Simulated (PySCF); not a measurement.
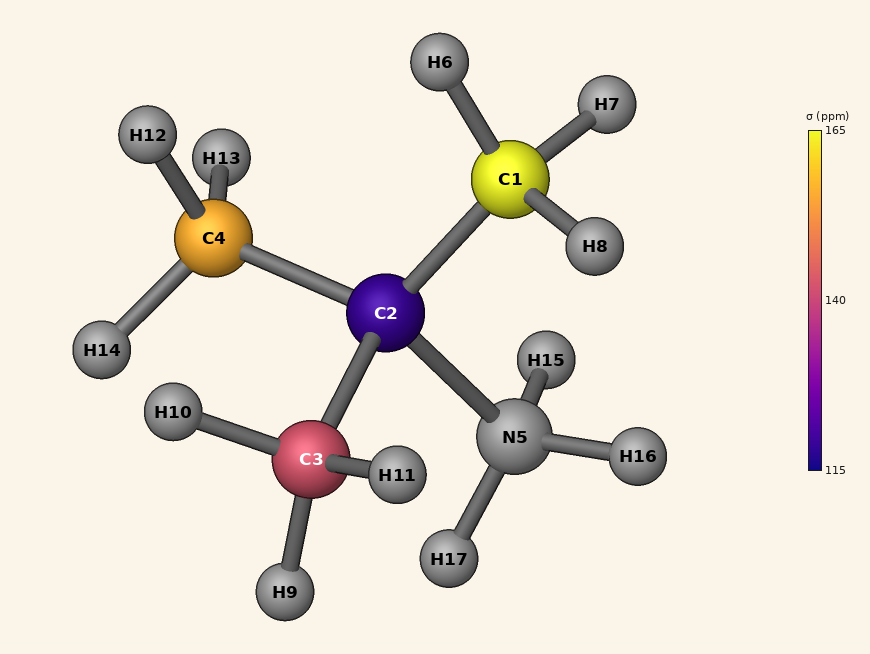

Atoms are coloured by their isotropic NMR shieldings (C only, the others grey). State: charge +1, singlet. Geometry: a frame of a GFN2-xTB molecular-dynamics simulation, not a minimum. Method: GIAO PBE0/pcSseg-1 NMR shielding, non-relativistic, gas phase (PySCF 2.14.0).

**Which C atom is the most shielded (lowest chemical shift)?**

C1 (164.6 ppm).

**Which C atom is the least shielded (highest chemical shift)?**

C2 (119.1 ppm).

**How wide is the range of C shifts?**

45.5 ppm.

Give the isotropic NMR shieldings of the C atoms atom by atom.

```csv
atom,σ (ppm)
C1,164.6
C2,119.1
C3,142.6
C4,156.4
```

Run time: the PBE0/pcSseg-1 NMR shielding run behind this (17 atoms in its input) took 12 s (wall time) on one thread of Intel Xeon Platinum 8375C, with a peak memory of 0.77 GiB. The host was shared with other jobs.
